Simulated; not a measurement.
# Sr₈CaHf₇O₂₄: geometry relaxation (part 1 of 2)

System: Sr₈CaHf₇O₂₄ (defect cell, 40 atoms in the cell).
Method: DFT, PBEsol, PAW, plane waves.

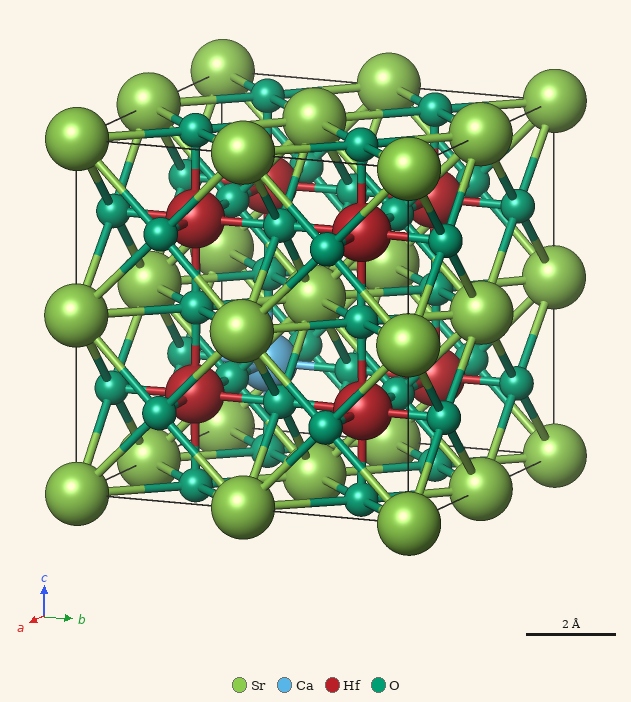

The structure as given in the input (ball-and-stick view of the cell of the calculation, seen slightly off an axis).

Input:
```yaml
crystal:
  lattice:
    - [8.211132, 0.000000, 0.000000]
    - [0.000000, 8.211132, 0.000000]
    - [0.000000, 0.000000, 8.211132]
  atoms:
    - { symbol: Sr, position: [0.002645, 0.003658, 0.000190] }
    - { symbol: Sr, position: [0.996364, 0.998409, 0.501310] }
    - { symbol: Sr, position: [0.004292, 0.504329, 0.004145] }
    - { symbol: Sr, position: [0.004630, 0.500706, 0.500955] }
    - { symbol: Sr, position: [0.502014, 0.999721, 0.001637] }
    - { symbol: Sr, position: [0.503214, 0.002585, 0.499109] }
    - { symbol: Sr, position: [0.499317, 0.497339, 0.000569] }
    - { symbol: Sr, position: [0.501637, 0.497338, 0.501205] }
    - { symbol: Ca, position: [0.251209, 0.248943, 0.248592] }
    - { symbol: Hf, position: [0.249283, 0.247456, 0.749149] }
    - { symbol: Hf, position: [0.251295, 0.753365, 0.249579] }
    - { symbol: Hf, position: [0.252341, 0.747473, 0.752029] }
    - { symbol: Hf, position: [0.750956, 0.247835, 0.254301] }
    - { symbol: Hf, position: [0.750059, 0.249126, 0.748250] }
    - { symbol: Hf, position: [0.753479, 0.755049, 0.250541] }
    - { symbol: Hf, position: [0.746907, 0.749218, 0.751025] }
    - { symbol: O, position: [0.254601, 0.249163, 0.999352] }
    - { symbol: O, position: [0.249464, 0.250441, 0.497333] }
    - { symbol: O, position: [0.248441, 0.750810, 0.001293] }
    - { symbol: O, position: [0.248433, 0.754057, 0.496719] }
    - { symbol: O, position: [0.750198, 0.249822, 0.997387] }
    - { symbol: O, position: [0.756472, 0.254649, 0.499933] }
    - { symbol: O, position: [0.751726, 0.749223, 0.998883] }
    - { symbol: O, position: [0.750462, 0.748201, 0.499763] }
    - { symbol: O, position: [0.999625, 0.250378, 0.247945] }
    - { symbol: O, position: [0.998776, 0.253992, 0.751974] }
    - { symbol: O, position: [0.000303, 0.751036, 0.249597] }
    - { symbol: O, position: [0.997333, 0.754681, 0.751296] }
    - { symbol: O, position: [0.500747, 0.248974, 0.251103] }
    - { symbol: O, position: [0.500982, 0.250673, 0.752415] }
    - { symbol: O, position: [0.499620, 0.748323, 0.248843] }
    - { symbol: O, position: [0.500935, 0.746711, 0.755737] }
    - { symbol: O, position: [0.246744, 0.995549, 0.250043] }
    - { symbol: O, position: [0.252905, 0.002047, 0.751219] }
    - { symbol: O, position: [0.248925, 0.500246, 0.246914] }
    - { symbol: O, position: [0.247544, 0.504395, 0.751815] }
    - { symbol: O, position: [0.751393, 0.998144, 0.250227] }
    - { symbol: O, position: [0.746711, 0.000872, 0.748130] }
    - { symbol: O, position: [0.749605, 0.504405, 0.253854] }
    - { symbol: O, position: [0.746548, 0.503197, 0.749375] }
  symmetry: { detect: false }
kpoints:
  mp_grid: { grid: [1, 1, 1], shift: [0.25, 0.25, 0.25] }
hamiltonian:
  xc: pbesol
scf:
  occupations: { method: fermi_dirac, width: 0.01 }
relax:
  f_tol: 0.03
  max_steps: 80
  escape_saddle: false
  adjacent_minimum: "off"
output:
  forces: true
  eigenvalues: true
  populations: true
  write_density: true
  write_potential: true
  elf: true
  volumetric_format: npy
```

Machine: 8 threads of Intel Xeon @ 2.90GHz, 14 GiB of memory available, shared host.

Launched with:
```bash
dft run in.yaml --threads 8 --pin off --max-ram 13300MiB --runs-dir r --events-out ev --progress --plain
```

What the program printed:
```
Pseudopotentials: kind: paw
Functional definition: PBEsol
  exchange = pbesol_x
  correlation = pbesol_c
Crystal: 40 atoms, lattice volume = 553.617 Å³
Basis set: ecut = 420 eV, 10827 PW (Γ), exchange–correlation on 120×120×120 points (8 copies of the dense FFT grid, shifted against one another)
Bands: 250, of which v1, the nominal top of the filled ones, is band 208 counted from 1 (207 counted from 0)
Symmetry: 1 space group operations
k-points: 1
Non-local potential: Sr, projectors of the file, l = 0: 3, l = 1: 2, l = 2: 2
Non-local potential: Ca, projectors of the file, l = 0: 3, l = 1: 2, l = 2: 2
Non-local potential: Hf, projectors of the file, l = 0: 3, l = 1: 2, l = 2: 2, l = 3: 3
Non-local potential: O, projectors of the file, l = 0: 2, l = 1: 2, l = 2: 1
PAW form: soft (Blöchl's): semilocal exchange-correlation on the pseudo side does not see the compensation charge
PAW frozen core: Sr, regenerated for the run's functional, and the local potential with it (the file was generated under x = pbe(κ = 0.804, μ = 0.2195149727645171), c = pbe(β = 0.06672455060314922))
PAW frozen core: Ca, regenerated for the run's functional, and the local potential with it (the file was generated under x = pbe(κ = 0.804, μ = 0.2195149727645171), c = pbe(β = 0.06672455060314922))
PAW frozen core: Hf, regenerated for the run's functional, and the local potential with it (the file was generated under x = pbe(κ = 0.804, μ = 0.2195149727645171), c = pbe(β = 0.06672455060314922))
PAW frozen core: O, regenerated for the run's functional, and the local potential with it (the file was generated under x = pbe(κ = 0.804, μ = 0.2195149727645171), c = pbe(β = 0.06672455060314922))
PAW one-centre angular grid: Sr, 110 points (default); XC on 64 Gauss nodes
PAW one-centre angular grid: Ca, 110 points (default); XC on 64 Gauss nodes
PAW one-centre angular grid: Hf, 590 points (default); XC on 64 Gauss nodes
PAW one-centre angular grid: O, 110 points (default); XC on 64 Gauss nodes
Initial density: superposition of atomic densities (neutral atoms: chi_scale 0, normalization atom), corrected by the library's trained network
Initial wavefunctions: pseudopotential atomic-orbital guess
Functional: x = pbesol(κ = 0.804, μ = 0.12345679012345678), c = pbesol(β = 0.046)
SCF iter   1: F=—  HF=-152443.552569 eV  |F-HF|=—  |Δ(HF+E_count)|=         —  Δρ=3.50e-2  dr2=9.38e0  ethr=1.77e-3  ⟨swp⟩=7.0  Hψ=1016  notcnv=0  defer=29
preconditioner: auto → LDOS  [insulator: Δε(μ)=0.068 eV  Ē_g=16.529 eV  σ=0.010 eV  W_gap=0.94  n_scr=170 (ndim 8)  ℏωp=30.9 eV  f_vac=0.015  D(μ)=12.39/eV (n_scr^D=80)  ε∞_Penn≈4.5  β→1.0]
SCF iter   2: F=—  HF=-152444.797094 eV  |F-HF|=—  |Δ(HF+E_count)|=    1.24e0  Δρ=4.01e-2  dr2=1.89e1  ethr=1.77e-3  ⟨swp⟩=3.0  Hψ=469  notcnv=0  defer=35
SCF iter   3: F=—  HF=-152442.973011 eV  |F-HF|=—  |Δ(HF+E_count)|=    1.82e0  Δρ=2.73e-2  dr2=4.23e0  ethr=1.77e-3  ⟨swp⟩=2.0  Hψ=294  notcnv=0  defer=35
SCF iter   4: F=—  HF=-152442.585558 eV  |F-HF|=—  |Δ(HF+E_count)|=   3.87e-1  Δρ=2.39e-2  dr2=3.69e0  ethr=1.02e-3  ⟨swp⟩=2.0  Hψ=294  notcnv=0  defer=35
SCF iter   5: F=—  HF=-152442.513550 eV  |F-HF|=—  |Δ(HF+E_count)|=   7.20e-2  Δρ=1.53e-2  dr2=1.68e0  ethr=8.86e-4  ⟨swp⟩=2.0  Hψ=230  notcnv=0  defer=35
SCF iter   6: F=—  HF=-152442.584899 eV  |F-HF|=—  |Δ(HF+E_count)|=   7.13e-2  Δρ=2.60e-2  dr2=4.76e0  ethr=4.05e-4  ⟨swp⟩=1.0  Hψ=288  notcnv=0  defer=35  recentre
SCF iter   7: F=—  HF=-152442.475465 eV  |F-HF|=—  |Δ(HF+E_count)|=   1.09e-1  Δρ=1.55e-2  dr2=1.99e0  ethr=4.05e-4  ⟨swp⟩=1.0  Hψ=215  notcnv=0  defer=35
SCF iter   8: F=—  HF=-152442.411328 eV  |F-HF|=—  |Δ(HF+E_count)|=   6.41e-2  Δρ=9.13e-3  dr2=4.35e-1  ethr=4.05e-4  ⟨swp⟩=1.0  Hψ=215  notcnv=0  defer=35
SCF iter   9: F=—  HF=-152442.374591 eV  |F-HF|=—  |Δ(HF+E_count)|=   3.67e-2  Δρ=8.73e-3  dr2=4.63e-1  ethr=1.05e-4  ⟨swp⟩=1.0  Hψ=288  notcnv=0  defer=35
SCF iter  10: F=—  HF=-152442.353547 eV  |F-HF|=—  |Δ(HF+E_count)|=   2.10e-2  Δρ=6.07e-3  dr2=1.88e-1  ethr=1.05e-4  ⟨swp⟩=1.0  Hψ=215  notcnv=0  defer=35
SCF iter  11: F=—  HF=-152442.346546 eV  |F-HF|=—  |Δ(HF+E_count)|=   7.00e-3  Δρ=3.97e-3  dr2=9.60e-2  ethr=4.52e-5  ⟨swp⟩=1.0  Hψ=215  notcnv=0  defer=35
SCF iter  12: F=—  HF=-152442.346495 eV  |F-HF|=—  |Δ(HF+E_count)|=   5.13e-5  Δρ=3.93e-3  dr2=9.42e-2  ethr=2.31e-5  ⟨swp⟩=1.0  Hψ=215  notcnv=0  defer=35
SCF iter  13: F=—  HF=-152442.344529 eV  |F-HF|=—  |Δ(HF+E_count)|=   1.97e-3  Δρ=2.73e-3  dr2=4.35e-2  ethr=2.26e-5  ⟨swp⟩=1.0  Hψ=215  notcnv=0  defer=35
SCF iter  14: F=—  HF=-152442.343172 eV  |F-HF|=—  |Δ(HF+E_count)|=   1.36e-3  Δρ=1.88e-3  dr2=1.97e-2  ethr=1.05e-5  ⟨swp⟩=1.0  Hψ=215  notcnv=0  defer=35
SCF iter  15: F=—  HF=-152442.344144 eV  |F-HF|=—  |Δ(HF+E_count)|=   9.72e-4  Δρ=1.37e-3  dr2=1.20e-2  ethr=4.73e-6  ⟨swp⟩=1.0  Hψ=215  notcnv=0  defer=35
SCF iter  16: F=—  HF=-152442.343762 eV  |F-HF|=—  |Δ(HF+E_count)|=   3.82e-4  Δρ=1.21e-3  dr2=9.85e-3  ethr=2.88e-6  ⟨swp⟩=1.0  Hψ=215  notcnv=0  defer=35
SCF iter  17: F=—  HF=-152442.343344 eV  |F-HF|=—  |Δ(HF+E_count)|=   4.18e-4  Δρ=8.45e-4  dr2=5.33e-3  ethr=2.37e-6  ⟨swp⟩=1.0  Hψ=215  notcnv=0  defer=35
SCF iter  18: F=—  HF=-152442.343094 eV  |F-HF|=—  |Δ(HF+E_count)|=   2.50e-4  Δρ=9.86e-4  dr2=6.06e-3  ethr=1.28e-6  ⟨swp⟩=1.0  Hψ=250  notcnv=0  defer=35
SCF iter  19: F=—  HF=-152442.342903 eV  |F-HF|=—  |Δ(HF+E_count)|=   1.91e-4  Δρ=6.67e-4  dr2=3.55e-3  ethr=1.28e-6  ⟨swp⟩=1.0  Hψ=215  notcnv=0  defer=35
SCF iter  20: F=—  HF=-152442.342853 eV  |F-HF|=—  |Δ(HF+E_count)|=   4.98e-5  Δρ=6.27e-4  dr2=3.06e-3  ethr=8.54e-7  ⟨swp⟩=1.0  Hψ=215  notcnv=0  defer=35
relax step   1: F+E_penalty+E_count = -152442.34256136 eV  Δ(F+E_penalty+E_count) = +0.000e0 eV  max|allowed force component| = 3.105e0 eV/Å  Δτ_max = 0.0000 Å  (33 SCF iters, dr2 threshold 2.25e-5 eV, accepted)
Initial density: handed on by an earlier stage of this run
Initial wavefunctions: those handed on with the density
preconditioner: auto → LDOS  [insulator: Δε(μ)=0.031 eV  Ē_g=16.607 eV  σ=0.010 eV  W_gap=0.65  n_scr=170 (ndim 8)  ℏωp=30.9 eV  f_vac=0.014  D(μ)=57.67/eV (n_scr^D=750)  ε∞_Penn≈4.5  β→1.0]
preconditioner: auto → Resta (q_TF=auto, 2.601 Å⁻¹)  ε∞=4.4  [insulator: Δε(μ)=0.147 eV  Ē_g=16.692 eV  σ=0.010 eV  W_gap=1.00  n_scr=170 (ndim 8)  ℏωp=30.9 eV  f_vac=0.014  D(μ)=0.26/eV (n_scr^D=0)  ε∞_Penn≈4.4  β→0.5]
relax step   2: F+E_penalty+E_count = -152443.05198651 eV  Δ(F+E_penalty+E_count) = -7.094e-1 eV  max|allowed force component| = 8.736e-1 eV/Å  Δτ_max = 0.1948 Å  (20 SCF iters, dr2 threshold 1.00e-4 eV, accepted)
preconditioner: auto → LDOS  [insulator: Δε(μ)=0.097 eV  Ē_g=16.588 eV  σ=0.010 eV  W_gap=0.98  n_scr=170 (ndim 8)  ℏωp=30.9 eV  f_vac=0.012  D(μ)=3.10/eV (n_scr^D=6)  ε∞_Penn≈4.5  β→1.0]
relax step   3: F+E_penalty+E_count = -152443.39396221 eV  Δ(F+E_penalty+E_count) = -3.420e-1 eV  max|allowed force component| = 2.926e-1 eV/Å  Δτ_max = 0.2000 Å  (30 SCF iters, dr2 threshold 4.77e-5 eV, accepted)
preconditioner: auto → LDOS  [insulator: Δε(μ)=0.077 eV  Ē_g=16.598 eV  σ=0.010 eV  W_gap=0.96  n_scr=170 (ndim 8)  ℏωp=30.9 eV  f_vac=0.011  D(μ)=8.42/eV (n_scr^D=32)  ε∞_Penn≈4.5  β→1.0]
relax step   4: F+E_penalty+E_count = -152443.71904843 eV  Δ(F+E_penalty+E_count) = -3.251e-1 eV  max|allowed force component| = 6.591e-1 eV/Å  Δτ_max = 0.1902 Å  (19 SCF iters, dr2 threshold 6.78e-6 eV, accepted)
preconditioner: auto → LDOS  [insulator: Δε(μ)=0.048 eV  Ē_g=16.607 eV  σ=0.010 eV  W_gap=0.83  n_scr=170 (ndim 8)  ℏωp=30.9 eV  f_vac=0.011  D(μ)=30.89/eV (n_scr^D=304)  ε∞_Penn≈4.5  β→1.0]
relax step   5: F+E_penalty+E_count = -152444.21784932 eV  Δ(F+E_penalty+E_count) = -4.988e-1 eV  max|allowed force component| = 1.124e0 eV/Å  Δτ_max = 0.2000 Å  (16 SCF iters, dr2 threshold 4.87e-5 eV, accepted)
preconditioner: auto → LDOS  [metal: Δε(μ)=0.012 eV  Ē_g=16.631 eV  σ=0.010 eV  W_gap=0.29  n_scr=170 (ndim 8)  ℏωp=30.9 eV  f_vac=0.010  D(μ)=96.27/eV (n_scr^D=1646)  β→1.0]
relax step   6: F+E_penalty+E_count = -152444.96584384 eV  Δ(F+E_penalty+E_count) = -7.480e-1 eV  max|allowed force component| = 8.447e-1 eV/Å  Δτ_max = 0.1992 Å  (16 SCF iters, dr2 threshold 1.00e-4 eV, accepted)
preconditioner: auto → Resta (q_TF=auto, 2.601 Å⁻¹)  ε∞=4.4  [insulator: Δε(μ)=0.027 eV  Ē_g=16.684 eV  σ=0.010 eV  W_gap=0.58  n_scr=170 (ndim 8)  ℏωp=30.9 eV  f_vac=0.009  D(μ)=78.86/eV (n_scr^D=1236)  ε∞_Penn≈4.4]
preconditioner: auto → Kerker (q_TF=auto, 2.601 Å⁻¹)  [metal: Δε(μ)=0.003 eV  Ē_g=16.685 eV  σ=0.010 eV  W_gap=0.07  n_scr=170 (ndim 8)  ℏωp=30.9 eV  f_vac=0.009  D(μ)=110.55/eV (n_scr^D=2006)]
relax step   7: F+E_penalty+E_count = -152445.39412868 eV  Δ(F+E_penalty+E_count) = -4.283e-1 eV  max|allowed force component| = 5.014e-1 eV/Å  Δτ_max = 0.2000 Å  (9 SCF iters, dr2 threshold 1.00e-4 eV, accepted)
preconditioner: auto → Resta (q_TF=auto, 2.601 Å⁻¹)  ε∞=4.4  [insulator: Δε(μ)=0.026 eV  Ē_g=16.690 eV  σ=0.010 eV  W_gap=0.57  n_scr=170 (ndim 8)  ℏωp=30.9 eV  f_vac=0.008  D(μ)=74.69/eV (n_scr^D=1140)  ε∞_Penn≈4.4]
preconditioner: auto → Kerker (q_TF=auto, 2.601 Å⁻¹)  [metal: Δε(μ)=0.019 eV  Ē_g=16.689 eV  σ=0.010 eV  W_gap=0.44  n_scr=170 (ndim 8)  ℏωp=30.9 eV  f_vac=0.007  D(μ)=98.95/eV (n_scr^D=1742)]
relax step   8: F+E_penalty+E_count = -152445.69681295 eV  Δ(F+E_penalty+E_count) = -3.027e-1 eV  max|allowed force component| = 6.575e-2 eV/Å  Δτ_max = 0.1721 Å  (9 SCF iters, dr2 threshold 8.86e-5 eV, accepted)
preconditioner: auto → Resta (q_TF=auto, 2.601 Å⁻¹)  ε∞=4.4  [insulator: Δε(μ)=0.048 eV  Ē_g=16.710 eV  σ=0.010 eV  W_gap=0.83  n_scr=170 (ndim 8)  ℏωp=30.9 eV  f_vac=0.007  D(μ)=33.77/eV (n_scr^D=340)  ε∞_Penn≈4.4]
relax step   9: F+E_penalty+E_count = -152445.70018379 eV  Δ(F+E_penalty+E_count) = -3.371e-3 eV  max|allowed force component| = 5.673e-2 eV/Å  Δτ_max = 0.0738 Å  (12 SCF iters, accepted)
preconditioner: auto → Kerker (q_TF=auto, 2.601 Å⁻¹)  [metal: Δε(μ)=0.014 eV  Ē_g=16.705 eV  σ=0.010 eV  W_gap=0.35  n_scr=170 (ndim 8)  ℏωp=30.9 eV  f_vac=0.007  D(μ)=97.71/eV (n_scr^D=1742)]
preconditioner: auto → Resta (q_TF=auto, 2.601 Å⁻¹)  ε∞=4.4  [insulator: Δε(μ)=0.028 eV  Ē_g=16.705 eV  σ=0.010 eV  W_gap=0.60  n_scr=170 (ndim 8)  ℏωp=30.9 eV  f_vac=0.007  D(μ)=78.75/eV (n_scr^D=1212)  ε∞_Penn≈4.4]
relax step  10: F+E_penalty+E_count = -152445.70213618 eV  Δ(F+E_penalty+E_count) = -1.952e-3 eV  max|allowed force component| = 5.378e-2 eV/Å  Δτ_max = 0.0380 Å  (12 SCF iters, accepted)
preconditioner: auto → Resta (q_TF=auto, 2.601 Å⁻¹)  ε∞=4.4  [insulator: Δε(μ)=0.038 eV  Ē_g=16.703 eV  σ=0.010 eV  W_gap=0.74  n_scr=170 (ndim 8)  ℏωp=30.9 eV  f_vac=0.007  D(μ)=59.24/eV (n_scr^D=798)  ε∞_Penn≈4.4]
relax step  11: F+E_penalty+E_count = -152445.70255787 eV  Δ(F+E_penalty+E_count) = -4.217e-4 eV  max|allowed force component| = 5.266e-2 eV/Å  Δτ_max = 0.0256 Å  (9 SCF iters, dr2 threshold 2.15e-6 eV, accepted)
preconditioner: auto → Resta (q_TF=auto, 2.601 Å⁻¹)  ε∞=4.4  [insulator: Δε(μ)=0.026 eV  Ē_g=16.703 eV  σ=0.010 eV  W_gap=0.56  n_scr=170 (ndim 8)  ℏωp=30.9 eV  f_vac=0.007  D(μ)=86.49/eV (n_scr^D=1364)  ε∞_Penn≈4.4]
SCF iter   2: F=—  HF=-152445.702474 eV  |F-HF|=—  |Δ(HF+E_count)|=   1.13e-3  Δρ=9.68e-4  dr2=3.10e-3  ethr=7.09e-6  ⟨swp⟩=2.0  Hψ=294  notcnv=0  defer=35
SCF iter   3: F=—  HF=-152445.702224 eV  |F-HF|=—  |Δ(HF+E_count)|=   2.50e-4  Δρ=4.66e-4  dr2=1.92e-3  ethr=7.46e-7  ⟨swp⟩=1.0  Hψ=215  notcnv=0  defer=35
SCF iter   4: F=—  HF=-152445.703221 eV  |F-HF|=—  |Δ(HF+E_count)|=   9.97e-4  Δρ=2.14e-4  dr2=4.02e-4  ethr=4.61e-7  ⟨swp⟩=1.0  Hψ=215  notcnv=0  defer=35
SCF iter   5: F=—  HF=-152445.703195 eV  |F-HF|=—  |Δ(HF+E_count)|=   2.65e-5  Δρ=1.12e-4  dr2=1.27e-4  ethr=9.66e-8  ⟨swp⟩=1.0  Hψ=215  notcnv=0  defer=35
SCF iter   6: F=—  HF=-152445.703192 eV  |F-HF|=—  |Δ(HF+E_count)|=   2.61e-6  Δρ=6.91e-5  dr2=3.95e-5  ethr=3.05e-8  ⟨swp⟩=1.0  Hψ=215  notcnv=0  defer=35
SCF iter   7: F=—  HF=-152445.703192 eV  |F-HF|=—  |Δ(HF+E_count)|=   5.61e-7  Δρ=3.60e-5  dr2=1.23e-5  ethr=9.49e-9  ⟨swp⟩=1.0  Hψ=215  notcnv=0  defer=35
SCF iter   8: F=-152445.703189 eV  HF=-152445.703191 eV  |F-HF|=2.07e-6  |Δ(HF+E_count)|=   2.25e-7  Δρ=1.47e-5  dr2=2.18e-6  ethr=5.99e-10  ⟨swp⟩=15.0  Hψ=2077  notcnv=0
SCF 12 converged in 8 iterations: F = -152445.703189 eV  dr2 = 2.18e-6
  greatest PAW one-centre occupation: 0.999 electrons in one spin orbital (limit 2), on the Hf atom at site 10 (counted from 0), in its partial waves of l = 3
relax step  12: F+E_penalty+E_count = -152445.70318924 eV  Δ(F+E_penalty+E_count) = -6.314e-4 eV  max|allowed force component| = 1.248e-2 eV/Å  Δτ_max = 0.0212 Å  (8 SCF iters, dr2 threshold 2.49e-6 eV, accepted)
iter 1 solved again at ethr=5.26e-10 eV; its pass at ethr=3.10e-3 eV (dr2=2.19e-6 eV) is discarded
```

Run time: the PBEsol relaxation behind this (40 atoms in its input) took 61 s of wall time on 8 threads of Intel Xeon Platinum 8375C. The machine was shared with other jobs. The program was a development build.
